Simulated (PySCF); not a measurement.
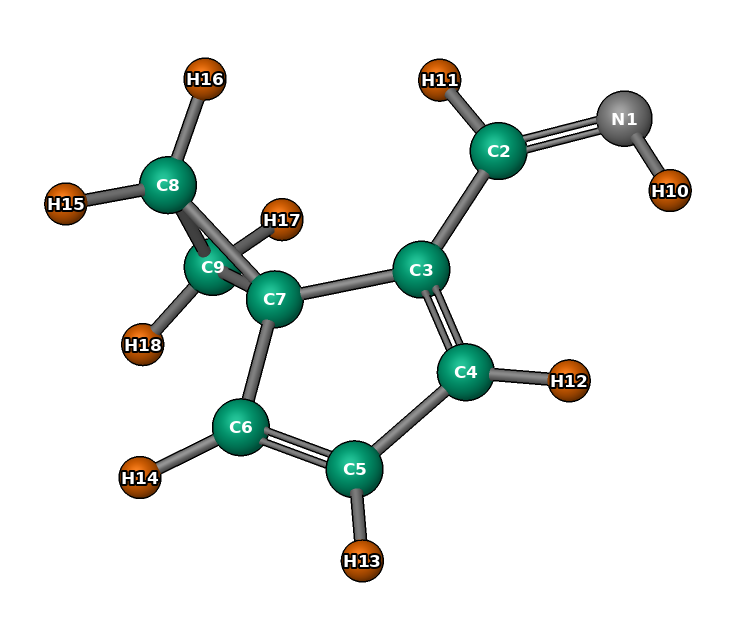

The questions are on isotropic NMR shieldings of the C atoms. Computed geometry: PBE0-D3(BJ)/def2-SVP optimisation. No frequency run is at hand to confirm it as a minimum. Level of theory: GIAO PBE0/pcSseg-1 NMR shielding, non-relativistic, IEF-PCM acetonitrile (PySCF 2.14.0).

Q: Which C atom is the most shielded (lowest chemical shift)?

A: C8, C9 (168.8 to 169.0 ppm).

Q: Which C atom is the least shielded (highest chemical shift)?

A: C2 (17.7 ppm).

Q: How wide is the range of C shifts?

A: 151.3 ppm.

Give the isotropic NMR shieldings of the C atoms atom by atom.

| atom | σ (ppm) |
| --- | --- |
| C2 | 17.7 |
| C3 | 36.1 |
| C4 | 46.3 |
| C5 | 49.2 |
| C6 | 27.3 |
| C7 | 143.8 |
| C8 | 168.8 |
| C9 | 169.0 |

The PBE0/pcSseg-1 NMR shielding run behind this (18 atoms in its input) needed 24 s of wall time on one thread (processor not recorded).
